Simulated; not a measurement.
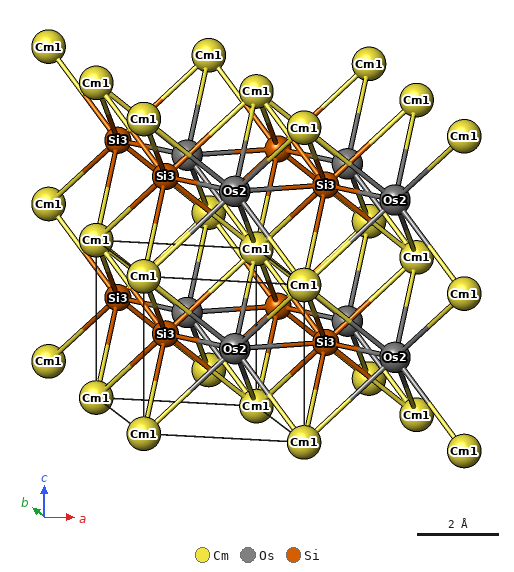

Starting structure of solid CmSiOs (built on the BaPtSb type). A ball-and-stick model of the cell of the calculation, repeated 2 × 2 × 2 with one cell outlined, seen slightly off an axis.

Level of theory: DFT PBEsol, scalar-relativistic, plane waves, PAW.

Input
```yaml
crystal:
  lattice:
    - [4.0929680348, 0.0, 0.0]
    - [-2.0464840174, 3.544614295, 0.0]
    - [0.0, 0.0, 4.0219072622]
  atoms:
    - { symbol: Cm, position: [0.0, 0.0, 0.0], spin: 7.29 }
    - { symbol: Os, position: [0.6666666667, 0.3333333333, 0.5] }
    - { symbol: Si, position: [0.3333333333, 0.6666666667, 0.5] }
basis:
  ecutwfc: 420
  ecutrho_ratio: 4
kpoints:
  mp_grid: { grid: [10, 10, 8] }
hamiltonian:
  xc: pbesol
scf:
  occupations: { method: gaussian, width: 0.05 }
  lower_state_search: "off"
output:
  forces: true
  stress: true
  eigenvalues: true
  populations: true
magnetization:
  spin_polarized: true
relax:
  f_tol: 0.01
  max_steps: 40
  cell: { stress_tol: 0.1, fix: [volume] }
checkpoint:
  read: start.run
  write: ck
  compress: false
  write_wavefunctions: false
  write_every: 100000
```

### Predict the outcome.

The energy falls by 1.0 meV per atom in 2 accepted moves (3 points after the start). All forces vanish by symmetry, so only the cell relaxes. Pressure: −0.23 GPa at the start and −0.91 GPa at the end. The SCF was repeated once at an unchanged geometry on a basis and grid sized afresh for the cell, which shifted the energy by less than 0.05 meV per atom at most. No atom moves by more than 0.005 Å relative to the cell. The drawn cell changes at constant volume: a = b 4.093 → 4.113 Å (+0.5 %), c 4.022 → 3.982 Å (−1.0 %). Some distances before and after: Os2–Si3 2.363 → 2.375 Å. The space group stays P-6m2 (No. 187). The run may lie on a higher electronic state than the lowest, so the end point isn't shown to be the ground-state structure. The run took of the order of 4 core-minutes on a shared host.

Final geometry:

```
Cm Os Si
1.0
     4.11320    0.00000    0.00000
    -2.05660    3.56213    0.00000
     0.00000    0.00000    3.98244
Cm Os Si
1 1 1
Cartesian
  2.0566 3.5621 0.0000
  2.0566 1.1874 1.9912
  0.0000 2.3748 1.9912
```

The end point in the same view:

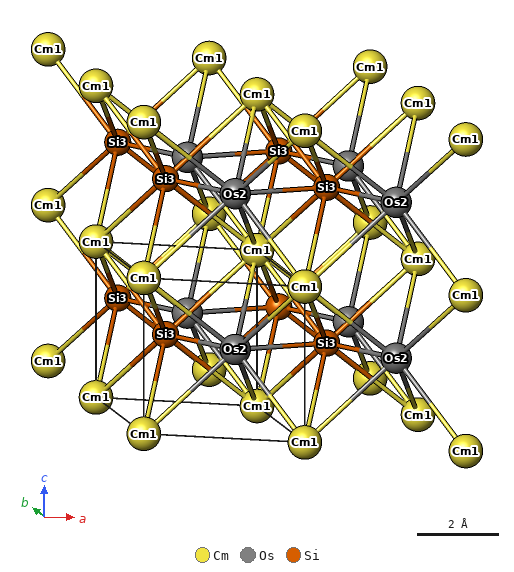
